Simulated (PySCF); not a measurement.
# C5H10S: magnetic properties

Wanted: magnetic properties for C5H10S (`C[C@@H]1CC[C@@H]1S`).

Programs: PySCF 2.14.0, with routines of our own; each step states its level. All values are computed. Atoms count from 0.

### 1 The starting structure

16 atoms, charge 0, multiplicity 1; geometry from: GFN2-xTB.

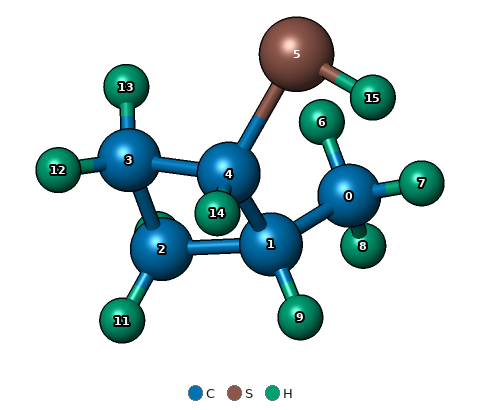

The starting geometry (carbon blue, sulfur brown, hydrogen teal).

### 2 Magnetic properties: GIAO HF/pcSseg-1

The job: settings as JSON, then the geometry in Å.

```
{"job": {"kind": "mag", "xc": "HF", "basis": "pcSseg-1", "isotopologues": 2}, "charge": 0, "multiplicity": 1}
C      1.536099     0.481995    -0.506529
C      0.489654     0.283020     0.574253
C      0.172681    -1.197472     0.864541
C     -1.156963    -1.055110     0.109435
C     -0.976300     0.464904     0.120453
S     -1.306201     1.284929    -1.478474
H      1.278591    -0.087429    -1.396225
H      1.610064     1.531979    -0.781576
H      2.507398     0.149465    -0.146439
H      0.750435     0.878650     1.452525
H      0.877742    -1.910953     0.444293
H      0.040561    -1.405989     1.924039
H     -2.048637    -1.430110     0.606746
H     -1.115142    -1.465820    -0.897268
H     -1.594457     0.963706     0.866871
H     -1.073123     2.523179    -1.049960
```

Level: GIAO HF/pcSseg-1 magnetisability, rotational g tensor and spin-rotation constants, non-relativistic, gas phase.

On the command line:

```bash
> OMP_NUM_THREADS=1 python excited_run.py task.json out
```

One launch serves the whole session: the jobs run in the order shown.

The program printed:

```text
final grid: 121512 points
cycle   1  E = -592.5210371600  dE =  1.351e+00  |g| = 4.466e-01  |ddm| = 3.444e+00
cycle   2  E = -592.5878844528  dE = -6.685e-02  |g| = 1.868e-01  |ddm| = 6.111e-01
cycle   3  E = -592.5966438924  dE = -8.759e-03  |g| = 7.174e-02  |ddm| = 2.824e-01
cycle   4  E = -592.5983693912  dE = -1.725e-03  |g| = 1.093e-02  |ddm| = 1.066e-01
cycle   5  E = -592.5984185592  dE = -4.917e-05  |g| = 3.156e-03  |ddm| = 2.050e-02
cycle   6  E = -592.5984249847  dE = -6.425e-06  |g| = 9.930e-04  |ddm| = 1.113e-02
cycle   7  E = -592.5984257247  dE = -7.400e-07  |g| = 3.021e-04  |ddm| = 3.553e-03
cycle   8  E = -592.5984257963  dE = -7.162e-08  |g| = 7.929e-05  |ddm| = 1.163e-03
cycle   9  E = -592.5984257999  dE = -3.631e-09  |g| = 2.515e-05  |ddm| = 1.897e-04
cycle  10  E = -592.5984258003  dE = -3.907e-10  |g| = 7.001e-06  |ddm| = 6.287e-05
converged SCF energy = -592.5984258003

Magnetisability tensor (1e-30 J/T^2)
    -1290.16       -8.38      -79.70
       -8.38    -1383.69       61.90
      -79.70       61.90    -1219.62
isotropic -1297.82   principal values   -1407.83  -1331.99  -1153.65
isotropic susceptibility -78.157 1e-6 cm^3/mol

Inertial axes            a          b          c
rot. const./GHz      4.3367     2.3589     1.7582
chi total           -83.623    -78.290    -72.557
chi diamagnetic    -402.520   -609.013   -793.763
chi paramagnetic    318.897    530.723    721.206
quadrupole/D A       -3.087      0.309      2.779
g nuclear            0.6542     0.5825     0.5855
g electronic        -0.6497    -0.5881    -0.5957
g total              0.0045    -0.0057    -0.0102

Spin-rotation constants (kHz, H = +C I.J)
atom  isotope        aa         bb         cc
  6     1H       -0.461     -0.219      0.006
  7     1H       -0.206     -0.140     -0.166
  8     1H       -0.085     -0.165     -0.202
  9     1H       -0.424     -0.240      0.022
 10     1H       -0.351     -0.236     -0.031
 11     1H       -0.185     -0.213     -0.093
 12     1H       -0.484      0.072     -0.181
 13     1H       -0.438     -0.280      0.045
 14     1H       -0.471     -0.189      0.040
 15     1H       -0.515     -0.192     -0.050
  0    13C*       0.549      0.325      0.244
  1    13C*       0.531      0.403      0.273
  2    13C*       0.719      0.270      0.240
  3    13C*       0.475      0.377      0.256
  4    13C*       0.717      0.308      0.299
  5    33S*       0.642      0.425      0.423
* in the singly substituted isotopologue

Isotopologues: g along a, b, c
2H    at 6,7,8,9,10,11,     0.0034    -0.0051    -0.0088
13C   at 0                  0.0044    -0.0058    -0.0100
```

Run time: 9.9 s. Hardware: 1 thread of Intel Xeon Platinum 8488C, shared host; peak memory 0.77 GiB.

In short:

| quantity | value |
| --- | --- |
| magnetisability | -1298·10⁻³⁰ J/T² |
| molar susceptibility | -78.2·10⁻⁶ cm³/mol |
| rotational g (a, b, c) | 0.0045, -0.0057, -0.0102 |

### 3 Magnetic properties: GIAO KT3/3-21G in dichloromethane

Settings changed since step 2:

```diff
@@ -1,2 +1,2 @@
-{"job": {"kind": "mag", "xc": "HF", "basis": "pcSseg-1", "isotopologues": 2}, "charge": 0, "multiplicity": 1}
+{"job": {"kind": "mag", "xc": "KT3", "basis": "3-21G", "solvent": "dichloromethane"}, "charge": 0, "multiplicity": 1}
 C      1.536099     0.481995    -0.506529
```

Level: GIAO KT3/3-21G magnetisability, non-relativistic, IEF-PCM dichloromethane.

The program printed:

```text
coarse grid: 13256 points
cycle   1  E = -597.6726264295  dE =  1.468e-01  |g| = 4.127e-01  |ddm| = 3.819e+00
cycle   2  E = -597.6453413187  dE =  2.729e-02  |g| = 5.263e-01  |ddm| = 1.361e+00
cycle   3  E = -597.7233341957  dE = -7.799e-02  |g| = 3.975e-02  |ddm| = 7.783e-01
cycle   4  E = -597.7237065539  dE = -3.724e-04  |g| = 1.991e-02  |ddm| = 1.007e-01
cycle   5  E = -597.7238181658  dE = -1.116e-04  |g| = 3.516e-03  |ddm| = 3.161e-02
cycle   6  E = -597.7238211364  dE = -2.971e-06  |g| = 1.205e-03  |ddm| = 6.554e-03
final grid: 121512 points
cycle   7  E = -597.6823761261  dE = -1.193e-04  |g| = 8.462e-03  |ddm| = 4.324e-02
cycle   8  E = -597.6823602170  dE =  1.591e-05  |g| = 1.111e-02  |ddm| = 2.849e-02
cycle   9  E = -597.6823968504  dE = -3.663e-05  |g| = 1.144e-03  |ddm| = 1.746e-02
cycle  10  E = -597.6823972285  dE = -3.781e-07  |g| = 1.264e-04  |ddm| = 2.087e-03
cycle  11  E = -597.6823972324  dE = -3.862e-09  |g| = 5.807e-05  |ddm| = 2.603e-04
cycle  12  E = -597.6823972333  dE = -9.087e-10  |g| = 5.954e-06  |ddm| = 7.887e-05
converged SCF energy = -597.6823972333

Magnetisability tensor (1e-30 J/T^2)
    -1260.33      -11.47      -88.98
      -11.47    -1364.57       66.06
      -88.98       66.06    -1180.03
isotropic -1268.31   principal values   -1388.58  -1308.79  -1107.55
isotropic susceptibility -76.379 1e-6 cm^3/mol

Inertial axes            a          b          c
rot. const./GHz      4.3367     2.3589     1.7582
chi total           -82.264    -76.621    -70.253
chi diamagnetic    -399.729   -606.475   -790.818
chi paramagnetic    317.464    529.854    720.565
quadrupole/D A       -3.143      0.682      2.462
```

It took 7.4 s on 1 thread of Intel Xeon Platinum 8488C, shared host; peak memory 0.5 GiB.

Key values:

| quantity | value |
| --- | --- |
| magnetisability | -1268·10⁻³⁰ J/T² |
| molar susceptibility | -76.4·10⁻⁶ cm³/mol |

### 4 Magnetic properties: GIAO PBE0/cc-pVDZ in acetone

Settings changed since step 3:

```diff
@@ -1,2 +1,2 @@
-{"job": {"kind": "mag", "xc": "KT3", "basis": "3-21G", "solvent": "dichloromethane"}, "charge": 0, "multiplicity": 1}
+{"job": {"kind": "mag", "xc": "PBE0", "basis": "cc-pVDZ", "solvent": "acetone"}, "charge": 0, "multiplicity": 1}
 C      1.536099     0.481995    -0.506529
```

With the program's defaults for keys left out, this is: GIAO PBE0/cc-pVDZ magnetisability, non-relativistic, IEF-PCM acetone.

The program printed:

```text
coarse grid: 13256 points
cycle   1  E = -594.3053219772  dE =  6.713e-01  |g| = 3.454e-01  |ddm| = 7.046e+00
cycle   2  E = -594.3039337784  dE =  1.388e-03  |g| = 3.704e-01  |ddm| = 1.495e+00
cycle   3  E = -594.3402782086  dE = -3.634e-02  |g| = 3.858e-02  |ddm| = 6.899e-01
cycle   4  E = -594.3405884321  dE = -3.102e-04  |g| = 1.772e-02  |ddm| = 1.008e-01
cycle   5  E = -594.3406655133  dE = -7.708e-05  |g| = 4.952e-03  |ddm| = 3.689e-02
cycle   6  E = -594.3406715905  dE = -6.077e-06  |g| = 9.435e-04  |ddm| = 9.695e-03
final grid: 121512 points
cycle   7  E = -594.3537664759  dE = -2.990e-05  |g| = 9.397e-03  |ddm| = 6.917e-02
cycle   8  E = -594.3537525320  dE =  1.394e-05  |g| = 1.191e-02  |ddm| = 3.792e-02
cycle   9  E = -594.3537903044  dE = -3.777e-05  |g| = 8.582e-04  |ddm| = 2.087e-02
cycle  10  E = -594.3537904860  dE = -1.816e-07  |g| = 1.820e-04  |ddm| = 1.625e-03
cycle  11  E = -594.3537904939  dE = -7.924e-09  |g| = 4.304e-05  |ddm| = 3.428e-04
cycle  12  E = -594.3537904944  dE = -4.466e-10  |g| = 1.477e-05  |ddm| = 9.808e-05
converged SCF energy = -594.3537904944

Magnetisability tensor (1e-30 J/T^2)
    -1252.07       -8.17      -82.97
       -8.17    -1348.92       61.06
      -82.97       61.06    -1186.04
isotropic -1262.34   principal values   -1373.10  -1297.47  -1116.45
isotropic susceptibility -76.020 1e-6 cm^3/mol

Inertial axes            a          b          c
rot. const./GHz      4.3367     2.3589     1.7582
chi total           -81.596    -75.963    -70.501
chi diamagnetic    -400.058   -606.510   -791.304
chi paramagnetic    318.463    530.547    720.803
quadrupole/D A       -3.065      0.260      2.805
```

Wall time 17 s (1 thread of Intel Xeon Platinum 8488C, shared host); peak memory 0.82 GiB.

In short:

| quantity | value |
| --- | --- |
| magnetisability | -1262·10⁻³⁰ J/T² |
| molar susceptibility | -76.0·10⁻⁶ cm³/mol |

### 5 Summary of results

| quantity | value |
| --- | --- |
| magnetisability (step 2, GIAO HF/pcSseg-1) | -1298·10⁻³⁰ J/T² |
| molar susceptibility (step 2, GIAO HF/pcSseg-1) | -78.2·10⁻⁶ cm³/mol |
| rotational g (a, b, c) (step 2, GIAO HF/pcSseg-1) | 0.0045, -0.0057, -0.0102 |

What this shows: The values above hold for this geometry and these levels alone. Vibrational averaging and real surroundings are missing from these values.
